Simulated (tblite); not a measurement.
**C₆H₁₀Ge (charge +1): geometry relaxation (part 1 of 4)**

System: C₆H₁₀Ge, charge +1, multiplicity 2, SMILES [CH+]C#[C][Ge]([CH3])([CH3])[CH3].
Method: GFN2-xTB geometry optimisation, gas phase (tblite 0.8.0).

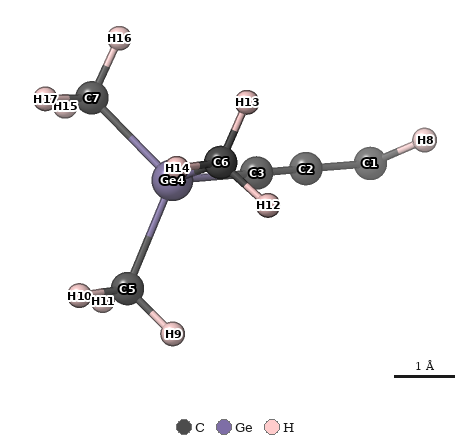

Fig. 1: The starting structure (ball-and-stick view, seen at a tilt; atoms are numbered from 1 in the order of the input). Sticks mark near contacts.

## The input
```
{"job": {"kind": "relax", "xc": "GFN2-xTB", "basis": "xTB"}, "charge": 1, "multiplicity": 2}
C      3.727900     0.194600    -0.273600
C      2.258400     0.136900    -0.188900
C      1.086000     0.059900    -0.075100
Ge    -0.835800    -0.024800     0.035100
C     -1.471500    -1.348500    -1.285500
C     -1.308300    -0.654700     1.874500
C     -1.583500     1.772100    -0.288500
H      4.173100     0.077800     0.720700
H     -1.036600    -2.334900    -1.112100
H     -2.560400    -1.431700    -1.259300
H     -1.186900    -1.041400    -2.304900
H     -0.849800    -1.622800     2.093600
H     -0.963500     0.057900     2.647500
H     -2.366800    -0.759000     1.975900
H     -1.340900     2.130800    -1.275000
H     -1.198500     2.484600     0.460100
H     -2.665100     1.757000    -0.180700
```

The first line tells a small driver script what to run in tblite; the rest is the geometry in Å.

Run on 1 CPU thread, shared host.

Run as:
```bash
OMP_NUM_THREADS=1 python <driver script> task.json out
```

## The program's output
```
step      E/eV     max force
  0    -521.31107   10.990
  1    -521.56811    8.231
  2    -522.19734    2.838
  3    -522.29200    3.910
  4    -522.38298    0.977
  5    -522.44449    0.997
  6    -522.63518    1.731
  7    -522.69925    1.371
  8    -522.76854    0.917
  9    -522.78920    0.551
 10    -522.80768    0.458
 11    -522.81634    0.299
 12    -522.82511    0.388
 13    -522.83872    0.498
 14    -522.84648    0.431
 15    -522.85776    0.406
 16    -522.86695    0.477
 17    -522.87558    0.499
 18    -522.88010    0.337
 19    -522.88311    0.199
 20    -522.88656    0.235
 21    -522.89059    0.316
 22    -522.89422    0.254
 23    -522.89641    0.090
 24    -522.89764    0.161
 25    -522.89879    0.174
 26    -522.89978    0.085
 27    -522.90007    0.069
 28    -522.90030    0.066
 29    -522.90053    0.078
 30    -522.90070    0.048
 31    -522.90081    0.039
 32    -522.90089    0.037
 33    -522.90097    0.051
 34    -522.90104    0.039
 35    -522.90112    0.027
 36    -522.90124    0.035
 37    -522.90144    0.076
 38    -522.90172    0.094
 39    -522.90199    0.065
 40    -522.90218    0.034
 41    -522.90234    0.042
 42    -522.90250    0.070
 43    -522.90265    0.057
 44    -522.90274    0.020
 45    -522.90281    0.021
 46    -522.90287    0.048
 47    -522.90295    0.054
 48    -522.90300    0.032
 49    -522.90303    0.012
 50    -522.90304    0.012
 51    -522.90306    0.020
 52    -522.90308    0.023
 53    -522.90311    0.021
 54    -522.90315    0.024
 55    -522.90321    0.028
 56    -522.90331    0.046
 57    -522.90345    0.051
 58    -522.90363    0.057
 59    -522.90381    0.056
 60    -522.90394    0.033
 61    -522.90400    0.028
 62    -522.90403    0.018
 63    -522.90407    0.022
 64    -522.90414    0.033
 65    -522.90424    0.056
 66    -522.90436    0.060
 67    -522.90446    0.050
 68    -522.90454    0.034
 69    -522.90462    0.042
 70    -522.90474    0.069
 71    -522.90488    0.069
 72    -522.90497    0.038
 73    -522.90500    0.013
 74    -522.90503    0.020
 75    -522.90506    0.033
 76    -522.90511    0.039
 77    -522.90515    0.025
 78    -522.90518    0.011
 79    -522.90520    0.015
 80    -522.90523    0.028
 81    -522.90526    0.036
 82    -522.90530    0.028
 83    -522.90534    0.017
 84    -522.90537    0.022
 85    -522.90541    0.036
 86    -522.90548    0.053
 87    -522.90560    0.057
 88    -522.90572    0.039
 89    -522.90578    0.014
 90    -522.90579    0.009
```

## Trajectory as extended XYZ (Å, eV, eV/Å), 47 of the 91 frames kept, from step=0 to step=90
```
17
Properties=species:S:1:pos:R:3:forces:R:3 step=0 energy=-521.31107
C     3.7279    0.1946   -0.2736   -5.6310  -0.3390   1.3230
C     2.2584    0.1369   -0.1889   10.9320   0.5540  -0.9870
C     1.0860    0.0599   -0.0751   -5.8570  -0.2760   0.2130
Ge   -0.8358   -0.0248    0.0351   -0.3550  -0.0840   0.3120
C    -1.4715   -1.3485   -1.2855    0.1340  -0.4650  -0.8190
C    -1.3083   -0.6547    1.8745    0.8020   0.0940   0.7510
C    -1.5835    1.7721   -0.2885    0.1420   0.6500   0.6320
H     4.1731    0.0778    0.7207    0.4530   0.1030  -0.6640
H    -1.0366   -2.3349   -1.1121   -0.0790   0.1110   0.0650
H    -2.5604   -1.4317   -1.2593    0.1670   0.1160   0.2130
H    -1.1869   -1.0414   -2.3049   -0.0340   0.0100   0.3850
H    -0.8498   -1.6228    2.0936   -0.0030   0.1220  -0.1950
H    -0.9635    0.0579    2.6475   -0.0950  -0.2050  -0.5010
H    -2.3668   -0.7590    1.9759   -0.6290  -0.0010  -0.1280
H    -1.3409    2.1308   -1.2750    0.1510   0.0670  -0.2810
H    -1.1985    2.4846    0.4601   -0.0740  -0.2260  -0.3280
H    -2.6651    1.7570   -0.1807   -0.0270  -0.2320   0.0080
17
Properties=species:S:1:pos:R:3:forces:R:3 step=2 energy=-522.19734
C     3.6560    0.1874   -0.2345   -2.0270  -0.2100   1.1360
C     2.3549    0.1412   -0.2006   -1.6900  -0.1730   0.1460
C     1.0525    0.0609   -0.0819    2.7220   0.3290  -0.7320
Ge   -0.8504   -0.0294    0.0446   -0.3300  -0.2400   0.3410
C    -1.4698   -1.3571   -1.3019    0.0130  -0.1330  -0.2330
C    -1.2964   -0.6533    1.8872   -0.0530  -0.0530   0.1080
C    -1.5820    1.7861   -0.2802   -0.0270   0.2570  -0.1050
H     4.1864    0.0815    0.6970    0.8610   0.1190  -0.6280
H    -1.0376   -2.3334   -1.1103    0.0160  -0.0550   0.0640
H    -2.5566   -1.4290   -1.2547    0.0990   0.0810   0.1340
H    -1.1872   -1.0408   -2.2991    0.0490   0.0620  -0.1110
H    -0.8491   -1.6212    2.0901    0.0790  -0.0420  -0.0400
H    -0.9644    0.0551    2.6393    0.0690   0.0750  -0.0140
H    -2.3765   -0.7586    1.9728    0.0100   0.0470  -0.1080
H    -1.3379    2.1317   -1.2793    0.0760   0.0180  -0.0400
H    -1.1987    2.4816    0.4555    0.1120   0.1080   0.0620
H    -2.6652    1.7514   -0.1803    0.0220  -0.1910   0.0210
17
Properties=species:S:1:pos:R:3:forces:R:3 step=4 energy=-522.38298
C     3.6132    0.1812   -0.1971   -0.3220  -0.0900   0.6310
C     2.3380    0.1384   -0.2001   -0.3510  -0.0460   0.0300
C     1.0788    0.0675   -0.0998   -0.8040   0.0830  -0.3800
Ge   -0.8576   -0.0359    0.0540    0.0660  -0.0860   0.0960
C    -1.4689   -1.3611   -1.3089    0.0640  -0.0230  -0.0570
C    -1.2967   -0.6548    1.8912   -0.0010  -0.0400   0.0690
C    -1.5822    1.7935   -0.2821    0.0300   0.0580  -0.0130
H     4.2118    0.0854    0.6751    0.9330   0.0740  -0.2810
H    -1.0372   -2.3351   -1.1085    0.0190  -0.0700   0.0240
H    -2.5537   -1.4266   -1.2505    0.0460   0.0520   0.0830
H    -1.1857   -1.0390   -2.3024    0.0460   0.0410  -0.1410
H    -0.8468   -1.6224    2.0890    0.0540  -0.0410   0.0030
H    -0.9625    0.0571    2.6385    0.0500   0.0500   0.0210
H    -2.3770   -0.7573    1.9696    0.0000   0.0290  -0.0600
H    -1.3354    2.1325   -1.2811    0.0660   0.0390  -0.0630
H    -1.1955    2.4847    0.4568    0.0780   0.0970   0.0290
H    -2.6645    1.7456   -0.1797    0.0260  -0.1280   0.0090
17
Properties=species:S:1:pos:R:3:forces:R:3 step=6 energy=-522.63518
C     3.5284    0.1617   -0.0639    0.3910  -0.0890   0.9030
C     2.2840    0.1297   -0.1938   -1.4640  -0.0730   0.2770
C     0.9813    0.0855   -0.1725    1.7050   0.0750  -0.2880
Ge   -0.8650   -0.0530    0.0749   -0.6380   0.2600  -0.3810
C    -1.4588   -1.3682   -1.3258   -0.0010   0.0790   0.1250
C    -1.2953   -0.6611    1.9063    0.0500  -0.0120   0.0590
C    -1.5773    1.8095   -0.2848    0.0590  -0.2240   0.0870
H     4.3713    0.1008    0.6064   -0.1400   0.0970  -0.8340
H    -1.0344   -2.3456   -1.1041   -0.0110   0.0790  -0.1100
H    -2.5432   -1.4167   -1.2350    0.0560  -0.0220  -0.0870
H    -1.1783   -1.0326   -2.3227   -0.0260  -0.0920   0.1180
H    -0.8372   -1.6291    2.0887   -0.0260   0.0110   0.0930
H    -0.9541    0.0648    2.6399   -0.0140  -0.0700   0.0230
H    -2.3783   -0.7520    1.9584    0.0310  -0.0200   0.0650
H    -1.3237    2.1384   -1.2904   -0.0170  -0.0240   0.1190
H    -1.1822    2.4999    0.4603   -0.0670  -0.0670  -0.1390
H    -2.6592    1.7219   -0.1781    0.1130   0.0930  -0.0300
17
Properties=species:S:1:pos:R:3:forces:R:3 step=8 energy=-522.76854
C     3.4821    0.1450    0.0611   -0.2220  -0.0310   0.1820
C     2.2490    0.1243   -0.1790    0.8240  -0.0060   0.4020
C     0.9719    0.0965   -0.2224   -0.3060  -0.0560   0.0210
Ge   -0.8980   -0.0490    0.0672    0.0380   0.2080  -0.3360
C    -1.4538   -1.3688   -1.3292   -0.0470   0.0910   0.1300
C    -1.2922   -0.6653    1.9168    0.0310   0.0370  -0.1510
C    -1.5720    1.8075   -0.2827    0.0140  -0.1620  -0.0110
H     4.4429    0.1148    0.5194   -0.1310   0.0420  -0.3760
H    -1.0333   -2.3472   -1.1074    0.0080   0.0760  -0.1010
H    -2.5350   -1.4128   -1.2314   -0.0680  -0.0960  -0.1710
H    -1.1757   -1.0338   -2.3273   -0.0390  -0.0970   0.1300
H    -0.8330   -1.6324    2.0934   -0.0270   0.0010   0.0970
H    -0.9498    0.0658    2.6418   -0.0050  -0.0540   0.0510
H    -2.3772   -0.7503    1.9558    0.0590  -0.0420   0.1210
H    -1.3184    2.1401   -1.2887   -0.0490  -0.0450   0.1370
H    -1.1783    2.5050    0.4553   -0.0740  -0.0780  -0.0900
H    -2.6512    1.7145   -0.1788   -0.0040   0.2140  -0.0340
17
Properties=species:S:1:pos:R:3:forces:R:3 step=10 energy=-522.80768
C     3.4662    0.1360    0.1294   -0.0970  -0.0050  -0.0850
C     2.2516    0.1202   -0.1466    0.1310  -0.0190   0.2550
C     0.9734    0.0988   -0.2437   -0.4340  -0.0510   0.1360
Ge   -0.9115   -0.0349    0.0434    0.3400  -0.1200   0.0900
C    -1.4554   -1.3636   -1.3228   -0.1100  -0.0410  -0.0240
C    -1.2881   -0.6645    1.9119    0.0570   0.0400  -0.1190
C    -1.5696    1.7970   -0.2819   -0.1220   0.1110  -0.0340
H     4.4605    0.1236    0.4566    0.4040   0.0220  -0.0220
H    -1.0323   -2.3426   -1.1152    0.0240   0.0380  -0.0020
H    -2.5361   -1.4176   -1.2413   -0.1210  -0.1010  -0.1310
H    -1.1771   -1.0406   -2.3208   -0.0120  -0.0100  -0.0090
H    -0.8332   -1.6331    2.1013   -0.0130   0.0550  -0.0040
H    -0.9485    0.0621    2.6452    0.0090  -0.0410  -0.0380
H    -2.3730   -0.7523    1.9625    0.0620  -0.0190   0.0450
H    -1.3191    2.1380   -1.2801   -0.0070   0.0060  -0.0700
H    -1.1815    2.5016    0.4474    0.0030  -0.0330   0.0340
H    -2.6482    1.7255   -0.1814   -0.1140   0.1680  -0.0220
17
Properties=species:S:1:pos:R:3:forces:R:3 step=12 energy=-522.82511
C     3.4612    0.1319    0.1558    0.1650  -0.0040  -0.0590
C     2.2483    0.1173   -0.1227   -0.3130  -0.0200   0.1930
C     0.9628    0.0984   -0.2475    0.3340  -0.0270   0.1960
Ge   -0.9038   -0.0354    0.0393    0.0130  -0.0950   0.1140
C    -1.4606   -1.3636   -1.3221   -0.0890  -0.0470  -0.0730
C    -1.2842   -0.6626    1.9057    0.0260   0.0040   0.0000
C    -1.5738    1.7982   -0.2833   -0.0780   0.0780  -0.0360
H     4.4814    0.1283    0.4289    0.0450   0.0190  -0.0760
H    -1.0308   -2.3397   -1.1180    0.0130   0.0070   0.0280
H    -2.5416   -1.4237   -1.2503   -0.1010  -0.0830  -0.0910
H    -1.1780   -1.0433   -2.3195   -0.0130   0.0170  -0.0330
H    -0.8334   -1.6311    2.1040    0.0180   0.0360  -0.0400
H    -0.9473    0.0592    2.6448    0.0300  -0.0060  -0.0560
H    -2.3686   -0.7536    1.9664    0.0560   0.0020  -0.0120
H    -1.3193    2.1377   -1.2804   -0.0050   0.0150  -0.0910
H    -1.1821    2.4994    0.4461    0.0200  -0.0140   0.0530
H    -2.6521    1.7363   -0.1833   -0.1210   0.1160  -0.0180
17
Properties=species:S:1:pos:R:3:forces:R:3 step=14 energy=-522.84648
C     3.4708    0.1291    0.1633    0.0420   0.0080  -0.0660
C     2.2488    0.1138   -0.0742   -0.1260  -0.0120   0.1060
C     0.9690    0.0916   -0.2232    0.2630  -0.0190   0.1880
Ge   -0.8904   -0.0405    0.0385   -0.4240   0.0560  -0.0530
C    -1.4763   -1.3662   -1.3245    0.0040  -0.0210  -0.0690
C    -1.2772   -0.6592    1.8952   -0.0160  -0.0540   0.1560
C    -1.5865    1.8036   -0.2880    0.0160  -0.0140  -0.0080
H     4.4973    0.1339    0.3975    0.1510   0.0110  -0.0250
H    -1.0284   -2.3338   -1.1199   -0.0350  -0.0360   0.0430
H    -2.5592   -1.4407   -1.2728    0.0040  -0.0310  -0.0070
H    -1.1816   -1.0461   -2.3180   -0.0220   0.0490  -0.0650
H    -0.8329   -1.6254    2.1041    0.0960  -0.0670  -0.0610
H    -0.9437    0.0546    2.6398    0.0830   0.0950  -0.0160
H    -2.3581   -0.7560    1.9722   -0.0310   0.0280  -0.0840
H    -1.3221    2.1376   -1.2865   -0.0200   0.0100  -0.0150
H    -1.1833    2.4929    0.4482    0.0130  -0.0050   0.0000
H    -2.6682    1.7646   -0.1878   -0.0010   0.0030  -0.0240
17
Properties=species:S:1:pos:R:3:forces:R:3 step=16 energy=-522.86695
C     3.4861    0.1258    0.1739    0.0080   0.0190  -0.0360
C     2.2514    0.1088   -0.0080    0.3660  -0.0070   0.0460
C     0.9817    0.0818   -0.1806   -0.4370  -0.0360   0.1870
Ge   -0.9070   -0.0415    0.0318   -0.2250   0.0880  -0.1210
C    -1.4939   -1.3711   -1.3326    0.0640  -0.0060  -0.0380
C    -1.2699   -0.6593    1.8947   -0.0140  -0.0380   0.0880
C    -1.6003    1.8092   -0.2939    0.0350  -0.0170   0.0070
H     4.5265    0.1421    0.3529    0.0350   0.0010  -0.0150
H    -1.0289   -2.3297   -1.1192   -0.0780  -0.0400   0.0120
H    -2.5784   -1.4629   -1.2996    0.1000   0.0040   0.0360
H    -1.1877   -1.0458   -2.3215   -0.0340   0.0320  -0.0610
H    -0.8240   -1.6246    2.0998    0.1080  -0.0860  -0.0490
H    -0.9324    0.0572    2.6332    0.0850   0.1060   0.0140
H    -2.3490   -0.7566    1.9726   -0.0840   0.0200  -0.0440
H    -1.3271    2.1383   -1.2938   -0.0300   0.0130   0.0590
H    -1.1838    2.4848    0.4495   -0.0030   0.0120  -0.0580
H    -2.6855    1.7976   -0.1953    0.1040  -0.0640  -0.0280
17
Properties=species:S:1:pos:R:3:forces:R:3 step=18 energy=-522.88010
C     3.4984    0.1265    0.1673   -0.0730   0.0120   0.0230
C     2.2570    0.1053    0.0274    0.1020  -0.0150  -0.0440
C     0.9810    0.0746   -0.1410   -0.2660  -0.0260   0.2050
Ge   -0.9325   -0.0385    0.0244    0.1090   0.0050  -0.0260
C    -1.4990   -1.3748   -1.3410    0.0570   0.0180   0.0050
C    -1.2674   -0.6621    1.9017    0.0000   0.0150  -0.0570
C    -1.6054    1.8123   -0.2967    0.0330  -0.0100   0.0070
H     4.5426    0.1454    0.3363   -0.0400   0.0010  -0.0410
H    -1.0344   -2.3311   -1.1169   -0.0490  -0.0290  -0.0390
H    -2.5824   -1.4743   -1.3106    0.0690   0.0130   0.0220
H    -1.1932   -1.0426   -2.3287   -0.0250  -0.0200  -0.0300
H    -0.8119   -1.6291    2.0926    0.0260   0.0270  -0.0250
H    -0.9207    0.0656    2.6292    0.0190  -0.0110  -0.0280
H    -2.3494   -0.7553    1.9690    0.0000  -0.0080   0.0540
H    -1.3315    2.1402   -1.2959   -0.0090   0.0310   0.0320
H    -1.1836    2.4819    0.4477   -0.0010   0.0460  -0.0450
H    -2.6894    1.8098   -0.2009    0.0490  -0.0500  -0.0130
17
Properties=species:S:1:pos:R:3:forces:R:3 step=20 energy=-522.88656
C     3.4979    0.1288    0.1596   -0.0280   0.0000   0.0620
C     2.2561    0.1030    0.0303   -0.2160  -0.0160  -0.0450
C     0.9712    0.0710   -0.1122    0.1740  -0.0100   0.1570
Ge   -0.9373   -0.0371    0.0213    0.1000  -0.0330   0.0440
C    -1.4947   -1.3747   -1.3442    0.0160   0.0050   0.0060
C    -1.2678   -0.6627    1.9023    0.0000   0.0270  -0.0760
C    -1.6031    1.8125   -0.2968    0.0210   0.0000   0.0000
H     4.5430    0.1454    0.3359   -0.1140   0.0050  -0.0780
H    -1.0404   -2.3350   -1.1182    0.0090  -0.0200  -0.0530
H    -2.5767   -1.4751   -1.3095    0.0050   0.0300   0.0150
H    -1.1965   -1.0422   -2.3343    0.0020  -0.0380  -0.0110
H    -0.8054   -1.6293    2.0872   -0.0210   0.0760  -0.0200
H    -0.9153    0.0688    2.6257   -0.0140  -0.0570  -0.0540
H    -2.3509   -0.7550    1.9704    0.0540  -0.0200   0.0780
H    -1.3334    2.1435   -1.2944    0.0170   0.0300  -0.0250
H    -1.1832    2.4854    0.4441    0.0080   0.0510  -0.0040
H    -2.6857    1.8064   -0.2032   -0.0120  -0.0310   0.0070
17
Properties=species:S:1:pos:R:3:forces:R:3 step=22 energy=-522.89422
C     3.4919    0.1298    0.1652    0.1180  -0.0070   0.0600
C     2.2501    0.0977    0.0477   -0.2100  -0.0070   0.0170
C     0.9632    0.0638   -0.0593    0.2530   0.0020   0.0170
Ge   -0.9356   -0.0363    0.0163   -0.0590  -0.0330   0.0740
C    -1.4916   -1.3746   -1.3479   -0.0180  -0.0360  -0.0240
C    -1.2659   -0.6605    1.8943   -0.0140   0.0070  -0.0080
C    -1.6013    1.8130   -0.2980    0.0040   0.0400  -0.0190
H     4.5432    0.1484    0.3131   -0.1780   0.0060  -0.0800
H    -1.0469   -2.3396   -1.1257    0.0660  -0.0170  -0.0370
H    -2.5727   -1.4782   -1.3134   -0.0380   0.0660   0.0390
H    -1.2017   -1.0459   -2.3414    0.0390  -0.0220  -0.0090
H    -0.7977   -1.6234    2.0794   -0.0170   0.0320  -0.0330
H    -0.9077    0.0679    2.6166   -0.0060  -0.0110  -0.0400
H    -2.3466   -0.7569    1.9804    0.0310  -0.0180   0.0450
H    -1.3354    2.1496   -1.2941    0.0370   0.0070  -0.0610
H    -1.1829    2.4917    0.4380    0.0100   0.0310   0.0320
H    -2.6841    1.8074   -0.2072   -0.0180  -0.0410   0.0260
17
Properties=species:S:1:pos:R:3:forces:R:3 step=23 energy=-522.89641
C     3.4908    0.1299    0.1683   -0.0100  -0.0110   0.0340
C     2.2478    0.0958    0.0566    0.0130   0.0000   0.0510
C     0.9640    0.0607   -0.0391    0.0300  -0.0010  -0.0420
Ge   -0.9356   -0.0367    0.0156   -0.0740  -0.0160   0.0480
C    -1.4917   -1.3754   -1.3496   -0.0130  -0.0380  -0.0260
C    -1.2653   -0.6595    1.8907   -0.0180  -0.0040   0.0200
C    -1.6013    1.8141   -0.2990    0.0060   0.0470  -0.0230
H     4.5403    0.1498    0.3020   -0.0500   0.0080  -0.0560
H    -1.0476   -2.3412   -1.1293    0.0670  -0.0140  -0.0280
H    -2.5730   -1.4787   -1.3151   -0.0340   0.0690   0.0460
H    -1.2029   -1.0480   -2.3438    0.0430  -0.0120  -0.0080
H    -0.7954   -1.6204    2.0761   -0.0020  -0.0050  -0.0340
H    -0.9051    0.0672    2.6123    0.0070   0.0230  -0.0190
H    -2.3440   -0.7581    1.9853   -0.0030  -0.0160   0.0310
H    -1.3355    2.1518   -1.2955    0.0330  -0.0050  -0.0460
H    -1.1828    2.4941    0.4365    0.0040   0.0160   0.0260
H    -2.6846    1.8084   -0.2082    0.0010  -0.0430   0.0260
17
Properties=species:S:1:pos:R:3:forces:R:3 step=25 energy=-522.89879
C     3.4871    0.1279    0.1836    0.0560  -0.0010  -0.0160
C     2.2449    0.0937    0.0685    0.0910   0.0020   0.0560
C     0.9639    0.0593   -0.0316   -0.1690  -0.0100  -0.0380
Ge   -0.9399   -0.0371    0.0160   -0.0100  -0.0010  -0.0020
C    -1.4924   -1.3775   -1.3518    0.0020  -0.0150  -0.0100
C    -1.2651   -0.6589    1.8890   -0.0130  -0.0100   0.0350
C    -1.6007    1.8168   -0.3008    0.0040   0.0270  -0.0150
H     4.5399    0.1525    0.2827   -0.0380   0.0030  -0.0160
H    -1.0444   -2.3427   -1.1341    0.0320  -0.0030  -0.0130
H    -2.5747   -1.4757   -1.3146   -0.0040   0.0400   0.0290
H    -1.2014   -1.0506   -2.3456    0.0260   0.0010  -0.0060
H    -0.7940   -1.6186    2.0729    0.0130  -0.0300  -0.0280
H    -0.9028    0.0674    2.6087    0.0160   0.0420   0.0020
H    -2.3419   -0.7600    1.9910   -0.0380  -0.0130   0.0240
H    -1.3335    2.1530   -1.2982    0.0160  -0.0100  -0.0160
H    -1.1825    2.4967    0.4361   -0.0030   0.0000   0.0050
H    -2.6845    1.8074   -0.2078    0.0210  -0.0230   0.0100
```

Timing: the GFN2-xTB geometry optimisation behind this (17 atoms in its input) took 1.1 s of wall time on one thread of Arm Neoverse N1. The machine was shared, so the time is rough.
